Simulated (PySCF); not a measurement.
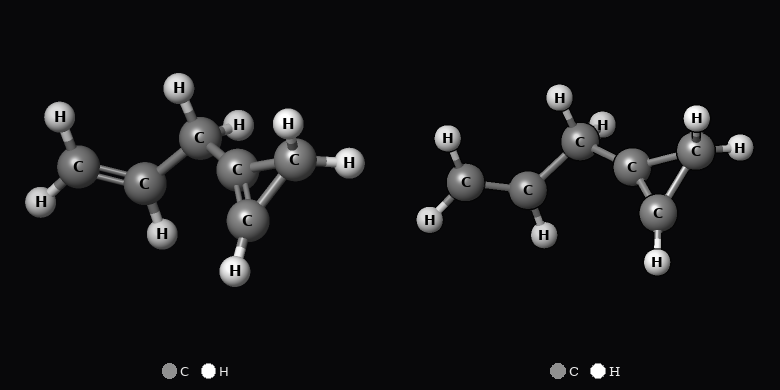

The same structure drawn twice, from different directions.

The computed structure is the end point of a PBE0-D3(BJ)/def2-SVP optimisation. No frequency run is at hand to confirm it as a minimum.

What does the picture show?

Formula C6H8. SMILES: `C=CCC1=CC1`. Independent rings (smallest set): 1 of 3 members. Among its groups: alkene. This geometry has C1 symmetry. Coordination, clear cases only: 2 C trigonal planar; 1 C tetrahedral.

Time and hardware: the PBE0-D3(BJ)/def2-SVP geometry optimisation behind this (14 atoms in its input) took 25 s of wall time on one thread (processor not recorded).
